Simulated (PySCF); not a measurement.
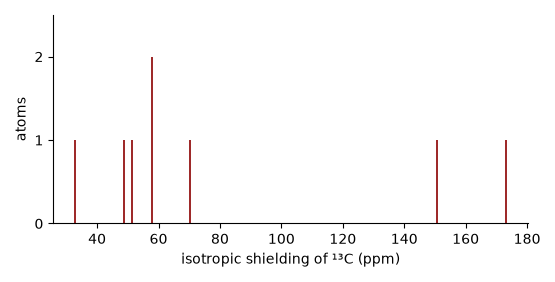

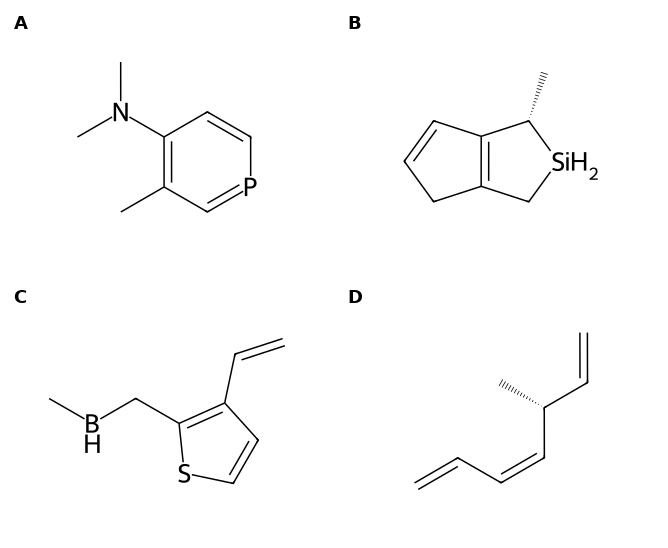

The sticks are computed shieldings of one of the molecules, for one fixed geometry (GFN2-xTB) with near-equal lines merged to their mean. Low shielding means a high chemical shift. Method: GIAO PBE0/pcSseg-1 NMR shielding, non-relativistic, gas phase (PySCF 2.14.0).

**Match the spectrum to a structure.**

C, `C=Cc1ccsc1CBC`. Its 8 C atoms give lines at 32.7, 48.9, 51.4, 58.0 (2 atoms), 70.3, 150.7, 173.2 ppm.

The geometry is semi-empirical. Around B, P, Si such bond lengths and angles can be off by a tenth of an ångström or more and by several degrees, and values that hang on the shape move with them.

Cost: 4 timed runs behind this (PBE0/pcSseg-1 NMR shielding; inputs of 20 to 22 atoms) took 50 s to 2.1 min of wall time each, on one thread of Arm Neoverse N1 or Intel Xeon. The hosts were shared with other jobs.
